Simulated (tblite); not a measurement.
C₅H₁₀OSi₃: geometry relaxation (part 1 of 4)

C₅H₁₀OSi₃, computed with GFN2-xTB geometry optimisation, gas phase (tblite 0.8.0).

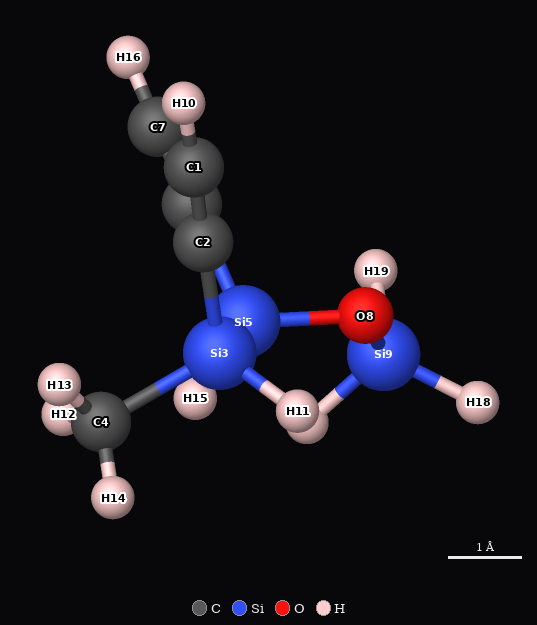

Fig. 1: The starting structure (ball-and-stick view, seen at a tilt; atoms are numbered from 1 in the order of the input).

**Results in brief**

```json
{"quantity": "outcome", "value": "converged"}
{"quantity": "total energy", "value": "−680.2336 eV"}
{"quantity": "hardware", "value": "1 CPU thread, shared host"}
{"quantity": "wall time", "value": "2.9 s"}
{"quantity": "peak memory", "value": "0.18 GiB"}
```

**Input file**
```
{"job": {"kind": "relax", "xc": "GFN2-xTB", "basis": "xTB"}, "charge": 0, "multiplicity": 1}
C     -1.980200     2.335400     1.886600
C     -1.793400     1.308600     1.248500
Si    -1.503700    -0.239700     0.333400
C     -2.565000    -0.123900    -1.238500
Si     0.605300    -0.401800    -0.313000
C      1.307800     1.270400    -0.396700
C      1.785500     2.367500    -0.463300
O      1.500300    -1.281900     0.851900
Si     2.767700    -2.124300     0.014700
H     -2.175600     3.238200     2.421800
H     -1.914700    -1.389800     1.116600
H     -1.899900     0.091900    -2.073300
H     -3.228600     0.738300    -1.082900
H     -3.141200    -1.034800    -1.400600
H      0.628300    -1.044400    -1.643600
H      2.220300     3.342500    -0.512200
H      2.375800    -2.401300    -1.379900
H      3.053400    -3.390200     0.692600
H      3.948200    -1.251600    -0.054500
```

The first line tells a small driver script what to run in tblite; the rest is the geometry in Å.

Launch command:
```bash
OMP_NUM_THREADS=1 python <driver script> task.json out
```

**What the program printed**
```
step      E/eV     max force
  0    -679.19533    3.135
  1    -679.32898    5.707
  2    -679.52126    1.572
  3    -679.60201    0.848
  4    -679.66271    2.408
  5    -679.72014    1.991
  6    -679.76896    0.754
  7    -679.82452    0.559
  8    -679.84985    0.650
  9    -679.87961    0.438
 10    -679.89796    0.467
 11    -679.92458    0.502
 12    -679.95297    0.539
 13    -679.98010    0.386
 14    -679.99643    0.294
 15    -680.00622    0.216
 16    -680.01583    0.304
 17    -680.02568    0.240
 18    -680.03404    0.199
 19    -680.04224    0.190
 20    -680.05191    0.292
 21    -680.06181    0.308
 22    -680.06964    0.238
 23    -680.07481    0.138
 24    -680.07875    0.184
 25    -680.08285    0.209
 26    -680.08762    0.197
 27    -680.09266    0.168
 28    -680.09770    0.171
 29    -680.10287    0.216
 30    -680.10803    0.216
 31    -680.11271    0.142
 32    -680.11730    0.193
 33    -680.12315    0.203
 34    -680.13042    0.279
 35    -680.13783    0.259
 36    -680.14218    0.209
 37    -680.14673    0.257
 38    -680.15091    0.175
 39    -680.15834    0.136
 40    -680.16345    0.157
 41    -680.16829    0.154
 42    -680.17155    0.148
 43    -680.17477    0.126
 44    -680.17815    0.134
 45    -680.18134    0.171
 46    -680.18344    0.093
 47    -680.18512    0.095
 48    -680.18648    0.097
 49    -680.18828    0.129
 50    -680.19034    0.131
 51    -680.19248    0.116
 52    -680.19396    0.080
 53    -680.19495    0.061
 54    -680.19571    0.069
 55    -680.19661    0.073
 56    -680.19762    0.074
 57    -680.19852    0.084
 58    -680.19920    0.059
 59    -680.19984    0.082
 60    -680.20051    0.084
 61    -680.20132    0.060
 62    -680.20208    0.076
 63    -680.20277    0.075
 64    -680.20368    0.114
 65    -680.20502    0.141
 66    -680.20694    0.125
 67    -680.20915    0.127
 68    -680.21099    0.107
 69    -680.21233    0.078
 70    -680.21326    0.085
 71    -680.21335    0.156
 72    -680.21495    0.092
 73    -680.21580    0.053
 74    -680.21675    0.066
 75    -680.21739    0.081
 76    -680.21810    0.073
 77    -680.21871    0.063
 78    -680.21917    0.045
 79    -680.21950    0.052
 80    -680.21986    0.061
 81    -680.22024    0.067
 82    -680.22065    0.068
 83    -680.22112    0.063
 84    -680.22175    0.060
 85    -680.22238    0.046
 86    -680.22287    0.045
 87    -680.22319    0.047
 88    -680.22352    0.054
 89    -680.22392    0.075
 90    -680.22455    0.050
 91    -680.22545    0.051
 92    -680.22607    0.053
 93    -680.22639    0.043
 94    -680.22671    0.039
 95    -680.22707    0.053
 96    -680.22761    0.083
 97    -680.22851    0.109
 98    -680.22963    0.081
 99    -680.23050    0.056
100    -680.23070    0.032
101    -680.23081    0.022
102    -680.23087    0.023
103    -680.23098    0.020
104    -680.23107    0.053
105    -680.23117    0.044
106    -680.23127    0.029
107    -680.23136    0.029
108    -680.23140    0.038
109    -680.23147    0.021
110    -680.23166    0.036
111    -680.23187    0.042
112    -680.23217    0.037
113    -680.23235    0.046
114    -680.23244    0.029
115    -680.23251    0.016
116    -680.23254    0.015
117    -680.23262    0.022
118    -680.23273    0.022
119    -680.23287    0.017
120    -680.23296    0.013
121    -680.23300    0.013
122    -680.23303    0.016
123    -680.23306    0.014
124    -680.23312    0.017
125    -680.23319    0.021
126    -680.23326    0.019
127    -680.23331    0.018
128    -680.23334    0.017
129    -680.23338    0.015
130    -680.23341    0.013
131    -680.23344    0.012
132    -680.23348    0.014
133    -680.23351    0.018
134    -680.23355    0.012
135    -680.23358    0.010
136    -680.23360    0.010
```

**Trajectory as extended XYZ (Å, eV, eV/Å), 43 of the 137 frames kept, from step=0 to step=136**
```
19
Properties=species:S:1:pos:R:3:forces:R:3 step=0 energy=-679.19533
C    -1.9802    2.3354    1.8866    0.1400  -1.1980  -0.7830
C    -1.7934    1.3086    1.2485   -0.4880   2.2470   1.5490
Si   -1.5037   -0.2397    0.3334   -0.7680  -0.5620   0.1240
C    -2.5650   -0.1239   -1.2385   -0.0620   0.4320   0.4340
Si    0.6053   -0.4018   -0.3130    0.8930  -1.0220   0.9160
C     1.3078    1.2704   -0.3967    0.4420   0.2830  -0.2430
C     1.7855    2.3675   -0.4633    0.4800   0.9850  -0.0500
O     1.5003   -1.2819    0.8519    1.0180  -0.5880  -2.9060
Si    2.7677   -2.1243    0.0147   -0.5730   0.5490   1.0260
H    -2.1756    3.2382    2.4218    0.1500  -0.4620  -0.2780
H    -1.9147   -1.3898    1.1166   -0.3650  -0.2450   0.3850
H    -1.8999    0.0919   -2.0733   -0.3900  -0.1290  -0.1360
H    -3.2286    0.7383   -1.0829    0.0000  -0.4980  -0.4300
H    -3.1412   -1.0348   -1.4006    0.0710   0.3680  -0.2080
H     0.6283   -1.0444   -1.6436    0.1500   0.2040   0.0220
H     2.2203    3.3425   -0.5122   -0.2820  -0.4860   0.0490
H     2.3758   -2.4013   -1.3799    0.0980  -0.1100   0.2940
H     3.0534   -3.3902    0.6926   -0.2520   0.2700   0.1020
H     3.9482   -1.2516   -0.0545   -0.2600  -0.0390   0.1330
19
Properties=species:S:1:pos:R:3:forces:R:3 step=3 energy=-679.60201
C    -1.9852    2.3421    1.8892    0.0180  -0.4030  -0.2470
C    -1.8007    1.3258    1.2681   -0.1270   0.2070   0.3060
Si   -1.5269   -0.2512    0.3481    0.0410  -0.1210   0.3030
C    -2.5639   -0.1140   -1.2260    0.0170   0.0370   0.0690
Si    0.6257   -0.4218   -0.2879   -0.3030   0.4430  -0.1960
C     1.3293    1.2813   -0.4075    0.0140  -0.6600  -0.0970
C     1.7944    2.3818   -0.4639    0.3040   0.5920  -0.0250
O     1.5403   -1.3088    0.7441    0.1470  -0.2380  -0.5670
Si    2.7642   -2.1151    0.0408    0.6390  -0.3800  -0.4070
H    -2.1703    3.2268    2.4147    0.0010   0.2480   0.1300
H    -1.9349   -1.4032    1.1372   -0.3760  -0.1700   0.3300
H    -1.9184    0.0863   -2.0774   -0.1700  -0.0430  -0.0660
H    -3.2362    0.7243   -1.1018   -0.2480  -0.0100  -0.2370
H    -3.1380   -1.0170   -1.4098   -0.0250   0.1310  -0.1230
H     0.6360   -1.0333   -1.6405    0.1230   0.2230   0.0930
H     2.2163    3.3419   -0.5112   -0.0050   0.1400   0.0000
H     2.3827   -2.4067   -1.3613    0.1800  -0.1340   0.3040
H     3.0402   -3.3772    0.6999   -0.2000   0.0560   0.2780
H     3.9358   -1.2528   -0.0469   -0.0300   0.0820   0.1530
19
Properties=species:S:1:pos:R:3:forces:R:3 step=6 energy=-679.76896
C    -1.9928    2.3424    1.8890   -0.1170   0.4150   0.2830
C    -1.8111    1.3191    1.2875   -0.0700  -0.1520   0.0990
Si   -1.5380   -0.2677    0.3856   -0.2450  -0.1980   0.0110
C    -2.5630   -0.1068   -1.2144   -0.1780   0.0930   0.0330
Si    0.6063   -0.3949   -0.2961    0.1670  -0.0930  -0.0020
C     1.3643    1.2763   -0.4253    0.0610  -0.1330  -0.0560
C     1.8047    2.3906   -0.4639    0.3240   0.6800  -0.0390
O     1.5669   -1.3411    0.6424   -0.1690   0.0420  -0.1340
Si    2.8261   -2.1488    0.0142   -0.0420   0.0410   0.0280
H    -2.1668    3.2419    2.4214    0.0740  -0.1910  -0.1560
H    -1.9827   -1.4245    1.1796   -0.2210   0.0790   0.1220
H    -1.9421    0.0803   -2.0849    0.0790   0.0450   0.0270
H    -3.2647    0.7185   -1.1330   -0.0340  -0.0160  -0.0320
H    -3.1398   -0.9978   -1.4254   -0.0830  -0.1310   0.0100
H     0.6512   -1.0054   -1.6326    0.0050   0.1440  -0.1930
H     2.2186    3.3656   -0.5112   -0.1260  -0.2370   0.0190
H     2.4038   -2.4267   -1.3331    0.1240  -0.3490  -0.5410
H     3.0149   -3.3706    0.7356   -0.0160  -0.3050   0.4250
H     3.9345   -1.2410   -0.0278    0.4650   0.2690   0.0930
19
Properties=species:S:1:pos:R:3:forces:R:3 step=10 energy=-679.89796
C    -2.0087    2.3482    1.9032   -0.0040  -0.0330   0.0470
C    -1.8401    1.2997    1.3368   -0.0710  -0.0990   0.0420
Si   -1.5797   -0.2941    0.4142    0.0670   0.1000  -0.1160
C    -2.5907   -0.1025   -1.2093   -0.0450  -0.0550   0.0420
Si    0.6017   -0.3686   -0.3142    0.0090  -0.0860  -0.0660
C     1.4195    1.2905   -0.4494   -0.0820  -0.0170   0.0610
C     1.8325    2.4197   -0.4678    0.0470   0.0710  -0.0220
O     1.5756   -1.3753    0.5407   -0.0010   0.0280   0.0180
Si    2.8825   -2.1796   -0.0093   -0.0550  -0.0230  -0.0550
H    -2.1561    3.2566    2.4181    0.0200  -0.0430  -0.0580
H    -2.0711   -1.4261    1.2408   -0.0560   0.2080  -0.0780
H    -1.9508    0.0838   -2.0711    0.0410   0.0190   0.1380
H    -3.3016    0.7177   -1.1608    0.0120  -0.0250   0.0910
H    -3.1558   -1.0011   -1.4340   -0.0590  -0.0650   0.0230
H     0.6621   -0.9480   -1.6706   -0.0770   0.1650  -0.1470
H     2.2210    3.3972   -0.5102    0.0250  -0.0060   0.0010
H     2.4672   -2.5134   -1.3886    0.4080  -0.1450   0.1740
H     2.9865   -3.3873    0.8305    0.0050   0.3730  -0.1230
H     3.9963   -1.2081    0.0088   -0.1830  -0.3680   0.0300
19
Properties=species:S:1:pos:R:3:forces:R:3 step=13 energy=-679.98010
C    -2.0182    2.3325    1.9177   -0.0290   0.2740   0.1560
C    -1.8771    1.2650    1.3825    0.0320  -0.0100  -0.1050
Si   -1.5958   -0.2868    0.4046    0.1010  -0.1480   0.1460
C    -2.6237   -0.1170   -1.2041    0.0720   0.1180   0.2000
Si    0.6033   -0.3595   -0.3451    0.0410  -0.0310  -0.0690
C     1.4376    1.3056   -0.4503   -0.1570  -0.1120   0.0790
C     1.8541    2.4341   -0.4753    0.1080   0.3370  -0.0080
O     1.5774   -1.3924    0.4932   -0.1510   0.1640  -0.3080
Si    2.8949   -2.1966   -0.0293   -0.0890   0.0050  -0.0310
H    -2.1458    3.2639    2.4063    0.0120  -0.2350  -0.0850
H    -2.1445   -1.3753    1.2624    0.0840   0.1390  -0.1600
H    -1.9435    0.0925   -2.0249   -0.1020  -0.0620  -0.1300
H    -3.3237    0.7152   -1.1530   -0.0030  -0.1560   0.0470
H    -3.1801   -1.0221   -1.4302    0.0140   0.0800  -0.0490
H     0.6495   -0.8715   -1.7415   -0.0340   0.1290   0.0730
H     2.2334    3.4268   -0.5100   -0.0860  -0.3760   0.0050
H     2.6038   -2.6162   -1.4162    0.2030   0.0150   0.2430
H     2.9717   -3.3294    0.8801    0.0170  -0.0040   0.0360
H     4.0171   -1.2595    0.0407   -0.0340  -0.1250  -0.0380
19
Properties=species:S:1:pos:R:3:forces:R:3 step=16 energy=-680.01583
C    -2.0226    2.3291    1.9277    0.0370  -0.1530  -0.0810
C    -1.8928    1.2557    1.3993    0.0900   0.0910  -0.0910
Si   -1.5917   -0.2921    0.4176    0.0650   0.1060  -0.0500
C    -2.6289   -0.1177   -1.1845    0.0570  -0.0460  -0.0690
Si    0.5994   -0.3463   -0.3706   -0.1500   0.1520  -0.0830
C     1.4379    1.3158   -0.4442   -0.0950   0.0870   0.0560
C     1.8628    2.4425   -0.4781   -0.1370  -0.2700   0.0270
O     1.5715   -1.3936    0.4224   -0.0420  -0.0240  -0.0360
Si    2.8990   -2.2087   -0.0371    0.0070  -0.0080   0.1790
H    -2.1419    3.2576    2.4005   -0.0520   0.1100   0.1120
H    -2.1784   -1.3442    1.2643    0.0520  -0.1240   0.0040
H    -1.9572    0.0891   -2.0153   -0.0820  -0.0040  -0.0650
H    -3.3408    0.6996   -1.1453   -0.0150   0.0060   0.1260
H    -3.1877   -1.0178   -1.4332    0.0680   0.0290   0.0690
H     0.6405   -0.8157   -1.7708   -0.0540   0.0580  -0.0860
H     2.2387    3.4215   -0.5103    0.1060   0.1040  -0.0110
H     2.6965   -2.6702   -1.4036    0.0450  -0.0620  -0.0950
H     2.9614   -3.2996    0.9139   -0.0240  -0.1280   0.1190
H     4.0244   -1.2957    0.0549    0.1230   0.0760  -0.0240
19
Properties=species:S:1:pos:R:3:forces:R:3 step=19 energy=-680.04224
C    -2.0223    2.3246    1.9338    0.0080   0.1120   0.0280
C    -1.8866    1.2607    1.3909    0.0930   0.0540  -0.0520
Si   -1.5798   -0.2874    0.4207   -0.1540  -0.0080  -0.1050
C    -2.6249   -0.1184   -1.1746   -0.0820   0.0090  -0.0940
Si    0.5778   -0.3236   -0.4026    0.0170  -0.1890  -0.0110
C     1.4131    1.3254   -0.4278   -0.0670   0.0430   0.0110
C     1.8594    2.4395   -0.4767    0.0310   0.1530   0.0210
O     1.5541   -1.3917    0.3595    0.0680  -0.1050   0.0260
Si    2.8999   -2.2183   -0.0196    0.1350  -0.0490  -0.0480
H    -2.1464    3.2559    2.4084   -0.0370  -0.0240   0.0500
H    -2.1880   -1.3365    1.2592    0.1040  -0.1070   0.0120
H    -1.9806    0.0866   -2.0249   -0.0010   0.0970  -0.0470
H    -3.3525    0.6845   -1.1164    0.0390   0.0590   0.0890
H    -3.1833   -1.0134   -1.4242   -0.0020  -0.1560   0.1000
H     0.6230   -0.7628   -1.8061   -0.0650   0.0330  -0.1730
H     2.2540    3.4134   -0.5116    0.0700   0.0310   0.0030
H     2.7755   -2.7164   -1.3980   -0.0070   0.0130   0.1470
H     2.9506   -3.2990    0.9576   -0.0800   0.0410   0.0140
H     4.0472   -1.3138    0.0601   -0.0680  -0.0060   0.0300
19
Properties=species:S:1:pos:R:3:forces:R:3 step=23 energy=-680.07481
C    -2.0182    2.3318    1.9399    0.0080   0.0030  -0.0270
C    -1.8585    1.2843    1.3699    0.0180  -0.0130  -0.0190
Si   -1.5899   -0.2830    0.4070    0.1340  -0.0160   0.0170
C    -2.6373   -0.1203   -1.1803   -0.0460  -0.0120   0.0660
Si    0.5628   -0.3282   -0.4461    0.1350   0.0250  -0.0180
C     1.3687    1.3511   -0.4073    0.0140  -0.0140  -0.0600
C     1.8550    2.4504   -0.4690   -0.0090  -0.0340   0.0200
O     1.5512   -1.4130    0.2837    0.0330   0.0000  -0.0560
Si    2.9228   -2.2394   -0.0018   -0.0490  -0.0050   0.0140
H    -2.1607    3.2518    2.4324   -0.0030  -0.0340   0.0230
H    -2.1723   -1.3495    1.2532    0.1040   0.0310  -0.0330
H    -2.0163    0.1046   -2.0455   -0.0910   0.0410   0.0510
H    -3.3623    0.6778   -1.0668   -0.0790  -0.0090  -0.0960
H    -3.1784   -1.0364   -1.3941   -0.0530   0.0070  -0.0360
H     0.5878   -0.6910   -1.8824   -0.0010   0.0250   0.0360
H     2.2880    3.4110   -0.5115   -0.0240  -0.0580   0.0350
H     2.8665   -2.7716   -1.3625   -0.0460  -0.0690  -0.0060
H     2.9190   -3.2882    1.0131   -0.0470   0.0680  -0.0070
H     4.0621   -1.3330    0.0758    0.0010   0.0640   0.0960
19
Properties=species:S:1:pos:R:3:forces:R:3 step=26 energy=-680.08762
C    -2.0180    2.3333    1.9416    0.0300  -0.1140  -0.0590
C    -1.8504    1.2874    1.3692    0.0320  -0.0090  -0.0140
Si   -1.5781   -0.2856    0.4086    0.0740   0.1210  -0.1360
C    -2.6569   -0.1229   -1.1659   -0.0220  -0.0110  -0.0230
Si    0.5736   -0.3207   -0.4792   -0.1370   0.0660  -0.0240
C     1.3597    1.3633   -0.4103    0.0760  -0.0190  -0.0360
C     1.8585    2.4569   -0.4633   -0.0270  -0.1140   0.0090
O     1.5605   -1.4319    0.1971   -0.0270   0.0350   0.0460
Si    2.9412   -2.2594    0.0000    0.0330   0.0480   0.0040
H    -2.1655    3.2450    2.4462   -0.0080   0.0000   0.0170
H    -2.1689   -1.3434    1.2558    0.1190  -0.0050  -0.0040
H    -2.0550    0.1197   -2.0404   -0.0180  -0.0070   0.0660
H    -3.3918    0.6678   -1.0614   -0.0780  -0.0280   0.0360
H    -3.1896   -1.0443   -1.3878   -0.0120   0.0390   0.0180
H     0.5705   -0.6275   -1.9261    0.0130  -0.0180   0.0050
H     2.3036    3.4079   -0.5049    0.0120   0.0760   0.0420
H     2.9397   -2.8365   -1.3399   -0.0330  -0.0850  -0.0530
H     2.8864   -3.2572    1.0577   -0.0270  -0.0260   0.0400
H     4.0706   -1.3427    0.1107    0.0000   0.0510   0.0680
```

Hardware: one thread of Intel Xeon Platinum 8259CL. The machine was shared with other jobs.
